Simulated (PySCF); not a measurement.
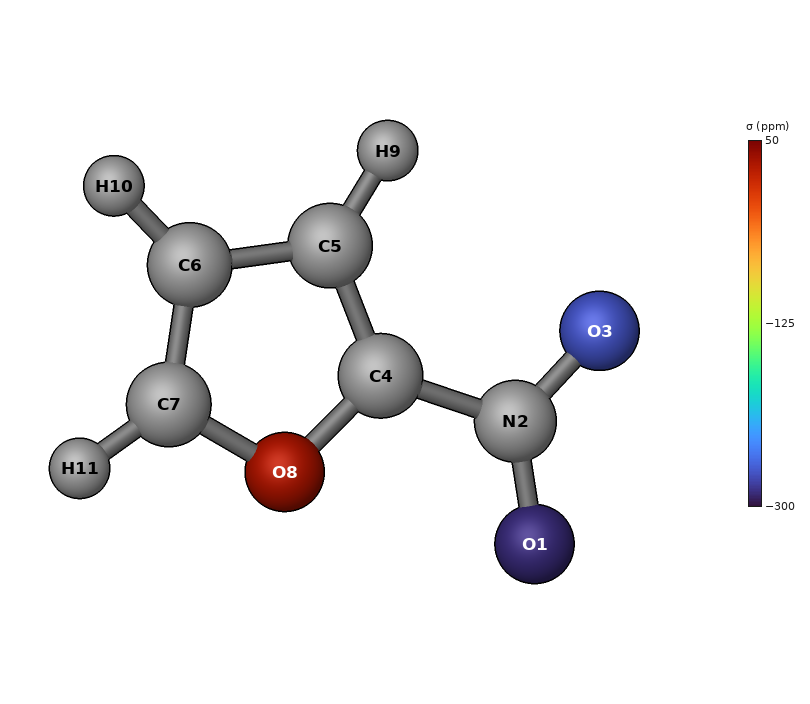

Atoms are coloured by their isotropic NMR shieldings (O only, the others grey). Computed geometry: PBE0-D3(BJ)/def2-SVP optimisation. No frequency run is at hand to confirm it as a minimum. Properties computed with GIAO PBE0/pcSseg-2 NMR shielding, non-relativistic, gas phase (PySCF 2.14.0).

List the isotropic NMR shieldings of the O atoms.

| atom | σ (ppm) |
| --- | --- |
| O1 | −287.4 |
| O3 | −268.4 |
| O8 | 28.6 |

Run time: the PBE0/pcSseg-2 NMR shielding run behind this (11 atoms in its input) took 40 s (wall time) on one thread of Intel Xeon 6975P-C, with a peak memory of 1.3 GiB. The host was shared with other jobs, which can slow a run.
